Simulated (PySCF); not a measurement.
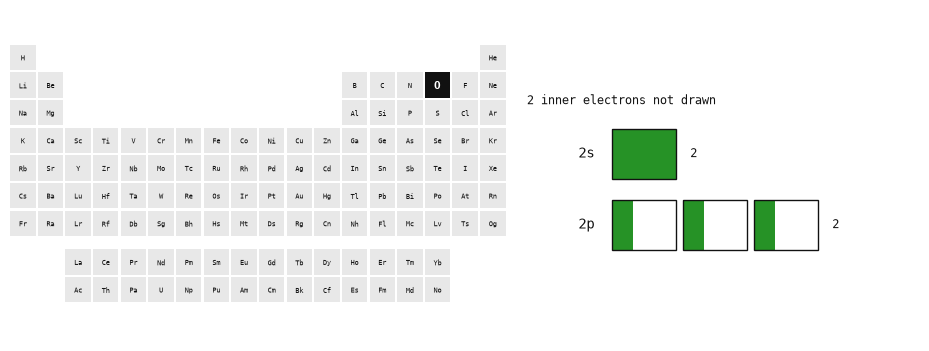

Left, the place of oxygen in the periodic table; right, the outer shells of the nominal configuration: a box for each of the 2l + 1 orbitals, shaded by the share of the shell that is filled, with the electron count at the right.

## Atomic calculation for O²⁺

O²⁺, configuration 1s2 2s2 2p2, multiplicity 3. Computed at this level: unrestricted PBE0, aug-cc-pVTZ, non-relativistic, point nucleus (PySCF).

### Input file
```python
from pyscf import gto, scf, dft, mp, cc
import basis_set_exchange as bse
mol = gto.M(atom="O 0 0 0", charge=2, spin=2, symmetry="D2h",
            basis=gto.basis.parse(bse.get_basis("aug-cc-pVTZ", elements=["O"], fmt="nwchem")))
mf = dft.UKS(mol, xc="PBE0")
mf.irrep_nelec = {'Ag': (2, 2), 'B1u': (1, 0), 'B2u': (1, 0)}
mf.kernel()
```

The script is an equivalent of what the driver set up; the driver started from orbitals of its own, so the log can be shorter than this script's would be, and it computed the properties (radii, ⟨L²⟩, response) afterwards. It held the occupations shell by shell, which the script's counts by irreducible representation don't always enforce.

### Output (extracts)
```
damping factor = 0
level_shift factor = 0
DIIS = <class 'pyscf.scf.diis.CDIIS'>
diis_start_cycle = 1
diis_space = 10
diis_damp = 0
SCF conv_tol = 1e-09
SCF conv_tol_grad = None
number electrons alpha = 4  beta = 2
XC functionals = PBE0
    C. Adamo and V. Barone.,  J. Chem. Phys. 110, 6158 (1999)
    M. Ernzerhof and G. E. Scuseria.,  J. Chem. Phys. 110, 5029 (1999)
cycle= 1 E= -73.2097308688543  delta_E= -0.00312  |g|= 0.0113  |ddm|= 0.104
cycle= 2 E= -73.2097696969726  delta_E= -3.88e-05  |g|= 0.00159  |ddm|= 0.00969
cycle= 3 E= -73.2097704929953  delta_E= -7.96e-07  |g|= 0.000144  |ddm|= 0.00142
cycle= 4 E= -73.2097704977864  delta_E= -4.79e-09  |g|= 5.85e-06  |ddm|= 0.000258
cycle= 5 E= -73.2097704977948  delta_E= -8.41e-12  |g|= 2.78e-07  |ddm|= 4.86e-06
converged SCF energy = -73.2097704977948  <S^2> = 2.001932  2S+1 = 3.0012877
```

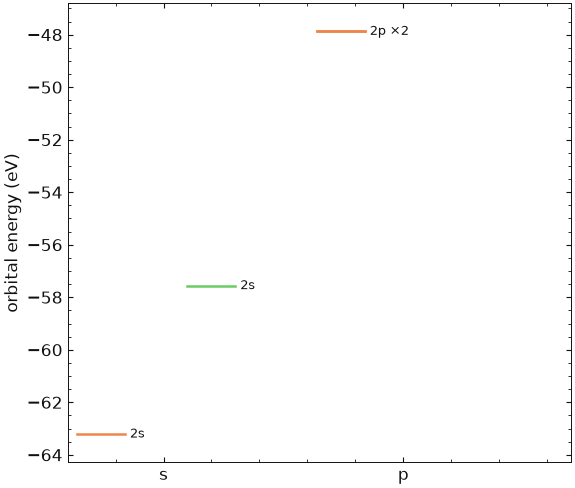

Orbital energies of the mean field, from the top down to −63.2 eV, by angular momentum, α spin at the left of each column and β at the right; ×n counts the orbitals under one label. The highest filled orbital is 2p α at −47.9 eV, the lowest empty one p α at −41.6 eV.

### Summary

- outcome: converged
- total energy: −73.209770 hartree
- kinetic energy: 72.950703 hartree
- ⟨S²⟩: 2.002
- ⟨L²⟩: 2.00
- SCF iterations: 5
- hardware: 1 CPU thread, shared host
